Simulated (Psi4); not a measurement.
# P2H2F2 (SMILES FP(F)P) at OMP2/6-311+G(d,p) (density fitting for correlation)

Aim: the vertical ionisation energy of P2H2F2 at OMP2/6-311+G** (density fitting for correlation), from 2 runs. 

The calculation is run with Psi4 1.11.

1 further run of the same task is left out (it didn't finish).

## Step 1: Starting point

P2H2F2: 6 atoms, total charge 0, spin state singlet. As SMILES, `FP(F)P`. The shape is that of a GFN2-xTB optimisation. This is one conformer, not always the lowest.

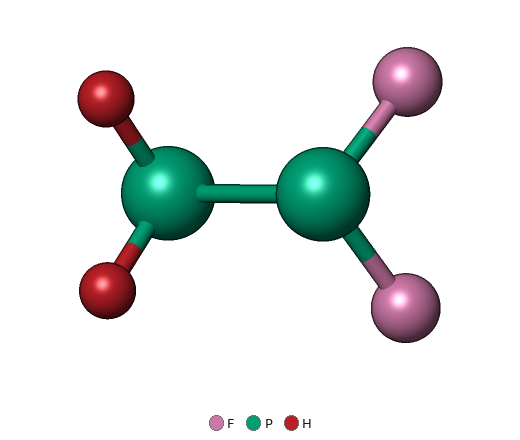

Viewed from a chosen angle; fluorine pink, phosphorus teal, hydrogen red.

## Step 2: The energy at OMP2/6-311+G(d,p) (density fitting for correlation)

File f2h2p2.xyz:

```xyz
6
F2H2P2
F      1.613170    -1.191690     0.178290
P      0.208050    -0.642660     0.773410
F     -0.666010    -1.879960     0.193940
P     -0.238210     0.792390    -0.824160
H      0.502620     1.769410    -0.152160
H     -1.419620     1.152510    -0.169320
```

File calc.py:

```python
import psi4

psi4.set_memory('1600 MB')
psi4.set_num_threads(1)
psi4.set_output_file('output.dat', False)

with open('f2h2p2.xyz') as f:
    atoms = ''.join(f.readlines()[2:])
m = psi4.geometry('0 1\n' + atoms + 'symmetry c1')

options = {'basis': '6-311+G**', 'reference': 'rhf', 'puream': True, 'e_convergence': 1e-09, 'd_convergence': 1e-08, 'scf_type': 'pk', 'num_frozen_docc': 12}
psi4.set_options(options)

e_tot, wfn = psi4.energy("omp2", return_wfn=True)
print(f'omp2 energy: {e_tot:.10f} Eh')
for k, v in sorted(psi4.core.scalar_variables().items()):
    print(f'{k:45s} {v:18.10f}')
```

Launch:

```sh
$ python calc.py
```

output.dat:

```text
[...]
  Running in c1 symmetry.
[...]
  Nuclear repulsion =  232.994794530899355
[...]
  Multiplicity = 1
[...]
  Nalpha       = 25
  Nbeta        = 25
[...]
    Number of basis functions: 116
[...]
   @RHF iter   1:  -881.52275693766001   -5.75517e-01   4.20283e-03 ADIIS/DIIS
[...]
   @RHF iter  12:  -881.61815001605123   -3.52429e-12   3.64184e-09 DIIS
[...]
    Orbital Energies [Eh]
    ---------------------
    Doubly Occupied:
       1A    -80.086522     2A    -79.971990     3A    -26.317038
       4A    -26.316934     5A     -7.618245     6A     -7.517539
       7A     -5.511877     8A     -5.510673     9A     -5.508550
      10A     -5.410975    11A     -5.410840    12A     -5.410022
      13A     -1.639139    14A     -1.603927    15A     -0.944555
      16A     -0.839364    17A     -0.737321    18A     -0.719868
      19A     -0.713831    20A     -0.677726    21A     -0.646184
      22A     -0.560131    23A     -0.559135    24A     -0.463556
      25A     -0.374901
[...]
  @RHF Final Energy:  -881.61815001605123
   => Energetics <=
    Nuclear Repulsion Energy =            232.9947945308993553
    One-Electron Energy =               -1687.0842017674592626
    Two-Electron Energy =                 572.4712572205087326
    Total Energy =                       -881.6181500160512314
[...]
 Multipole Moments:
 ------------------------------------------------------------------------------------
     Multipole            Electronic (a.u.)      Nuclear  (a.u.)        Total (a.u.)
 ------------------------------------------------------------------------------------
 L = 1.  Multiply by 2.5417464519 to convert [e a0] to [Debye]
 Dipole X            :          1.0979971           -1.4323339           -0.3343368
 Dipole Y            :         -3.4830308            4.5768882            1.0938575
 Dipole Z            :          0.8652855           -0.5118189            0.3534666
 Magnitude           :                                                    1.1971816
[...]
	Warning: cc_lambda option is changed to TRUE
	For this residual convergence, default PCG convergence is:     1.00e-07
[...]
	DF-MP2 Total Energy (a.u.)         :  -882.26865086292901
[...]
	DF-MP2 Total Energy (a.u.)         :  -882.28152403657987
[...]
	DF-OMP2 Total Energy (a.u.)        :  -882.28152403658441
[...]
```

On the terminal:

```text
omp2 energy: -882.2815240366 Eh
CURRENT CORRELATION ENERGY                         -0.6633740205
CURRENT ENERGY                                   -882.2815240366
CURRENT REFERENCE ENERGY                         -881.6181500161
DD SOLVATION ENERGY                                 0.0000000000
HF KINETIC ENERGY                                 881.5713086210
HF POTENTIAL ENERGY                             -1763.1894586371
HF TOTAL ENERGY                                  -881.6181500161
HF VIRIAL RATIO                                     2.0000531340
MP2 CORRELATION ENERGY                             -0.6505008469
MP2 DOUBLES ENERGY                                 -0.6505008469
MP2 SINGLES ENERGY                                  0.0000000000
MP2 TOTAL ENERGY                                 -882.2686508629
NUCLEAR REPULSION ENERGY                          232.9947945309
OMP2 CORRELATION ENERGY                            -0.6633740205
OMP2 REFERENCE CORRECTION ENERGY                    0.0145535709
OMP2 TOTAL ENERGY                                -882.2815240366
ONE-ELECTRON ENERGY                             -1687.0842017675
PCM POLARIZATION ENERGY                             0.0000000000
PE ENERGY                                           0.0000000000
SCF ITERATION ENERGY                             -881.6181500161
SCF ITERATIONS                                     12.0000000000
SCF TOTAL ENERGY                                 -881.6181500161
SCS(N)-MP2 CORRELATION ENERGY                     881.6181500161
SCS(N)-MP2 TOTAL ENERGY                             0.0000000000
SCS(N)-OMP2 CORRELATION ENERGY                    881.6181500161
SCS(N)-OMP2 TOTAL ENERGY                            0.0000000000
SCS-MP2 CORRELATION ENERGY                        881.6181500161
SCS-MP2 TOTAL ENERGY                                0.0000000000
SCS-OMP2 CORRELATION ENERGY                       881.6181500161
SCS-OMP2 TOTAL ENERGY                               0.0000000000
SOS-MP2 CORRELATION ENERGY                        881.6181500161
SOS-MP2 TOTAL ENERGY                                0.0000000000
SOS-OMP2 CORRELATION ENERGY                       881.6181500161
SOS-OMP2 TOTAL ENERGY                               0.0000000000
TWO-ELECTRON ENERGY                               572.4712572205
```

It took 57 s on 1 thread of Intel Xeon Platinum 8488C (Sapphire Rapids), shared host; peak memory 0.53 GiB.

## Step 3: The doublet cation

File job.dat:

```
memory 1600 mb

molecule {
  1 2
  F
  P 1 r2
  F 2 r3 1 a3
  P 2 r4 1 a4 3 d4
  H 4 r5 2 a5 1 d5
  H 4 r6 5 a6 2 d6

  r2 = 1.621716
  r3 = 1.621936
  a3 = 94.44795
  r4 = 2.193341
  a4 = 97.49853
  d4 = -98.10531
  r5 = 1.398206
  a5 = 89.96082
  d5 = -87.3378
  r6 = 1.397938
  a6 = 92.44332
  d6 = 89.95818
  symmetry c1
}

set basis 6-311+G**
set reference uhf
set puream true
set e_convergence 1e-09
set d_convergence 1e-08
set scf_type pk
set num_frozen_docc 12
set maxiter 200

energy_value, wavefunction = energy('omp2', return_wfn=True)
print_variables()
```

Launch:

```sh
$ psi4 job.dat job.out -n 1
```

job.out:

```text
[...]
  Running in c1 symmetry.
[...]
  Nuclear repulsion =  232.994843149010194
[...]
  Multiplicity = 2
[...]
  Nalpha       = 25
  Nbeta        = 24
[...]
    Number of basis functions: 116
[...]
   @UHF iter   1:  -881.13181157397798   -1.84569e-01   4.55114e-03 ADIIS/DIIS
[...]
   @UHF iter  18:  -881.28178818451261   -5.68434e-12   7.62119e-09 DIIS
[...]
   @S^2 Observed:                8.336246149E-01
[...]
    Orbital Energies [Eh]
    ---------------------
    Alpha Occupied:
       1A    -80.377065     2A    -80.251515     3A    -26.545802
       4A    -26.545727     5A     -7.904791     6A     -7.795146
       7A     -5.804844     8A     -5.796349     9A     -5.793195
      10A     -5.696864    11A     -5.686341    12A     -5.684312
      13A     -1.865307    14A     -1.828100    15A     -1.203368
      16A     -1.087297    17A     -0.958628    18A     -0.950327
      19A     -0.940195    20A     -0.901495    21A     -0.863824
      22A     -0.812082    23A     -0.796350    24A     -0.721756
      25A     -0.682110
    Alpha Virtual:
[...]
  @UHF Final Energy:  -881.28178818451261
   => Energetics <=
    Nuclear Repulsion Energy =            232.9948431490101939
    One-Electron Energy =               -1674.5571101433954482
    Two-Electron Energy =                 560.2804788098726476
    Total Energy =                       -881.2817881845126067
  UHF NO Occupations:
  HONO-2 :   23  A 1.9978030
  HONO-1 :   24  A 1.9602806
[...]
 Multipole Moments:
 ------------------------------------------------------------------------------------
     Multipole            Electronic (a.u.)      Nuclear  (a.u.)        Total (a.u.)
 ------------------------------------------------------------------------------------
 L = 1.  Multiply by 2.5417464519 to convert [e a0] to [Debye]
 Dipole X            :          1.9878463           -2.9903207           -1.0024743
 Dipole Y            :         -1.2425595            2.7468757            1.5043162
 Dipole Z            :         -1.2027492            2.6027086            1.3999594
 Magnitude           :                                                    2.2864401
[...]
	Warning: cc_lambda option is changed to TRUE
	For this residual convergence, default PCG convergence is:     1.00e-07
[...]
	DF-SCS-MP2 Total Energy (a.u.)     :  -881.90014965492537
	DF-SOS-MP2 Total Energy (a.u.)     :  -881.89293589680517
[...]
	DF-SCS-OMP2 Total Energy (a.u.)    :  -881.91481412448957
	DF-SOS-OMP2 Total Energy (a.u.)    :  -881.85606307355215
	DF-SCS(N)-OMP2 Total Energy (a.u.) :  -881.57037933682875
[...]
	DF-OMP2 Total Energy (a.u.)        :  -881.93300134550987
[...]
```

It took 3.1 min on 1 thread of Intel Xeon Platinum 8488C (Sapphire Rapids), shared host; peak memory 0.54 GiB.

## Step 4: Results

Level: OMP2/6-311+G** (density fitting for correlation), 12 core orbitals frozen.

| quantity | value |
| --- | --- |
| singlet P2H2F2: total energy | -882.28152 Eh |
| singlet P2H2F2: HOMO energy (Hartree–Fock orbitals) | -10.20 eV |
| singlet P2H2F2: LUMO energy (Hartree–Fock orbitals) | 1.44 eV |
| singlet P2H2F2: HOMO–LUMO gap (Hartree–Fock orbitals) | 11.65 eV |
| singlet P2H2F2: correlation energy (12 core orbitals frozen) | -663.4 mEh |
| doublet cation: total energy | -881.93300 Eh |
| doublet cation: HOMO energy (Hartree–Fock orbitals) (highest over α and β) | -18.27 eV |
| doublet cation: LUMO energy (Hartree–Fock orbitals) (lowest over α and β) | -8.15 eV |
| doublet cation: correlation energy (12 core orbitals frozen) | -651.2 mEh |
| doublet cation: ⟨S²⟩ of the reference determinant | 0.834 |
| vertical ionisation energy (to the doublet cation) | 9.484 eV |

Removing an electron at fixed nuclei costs 9.48 eV (915 kJ/mol).
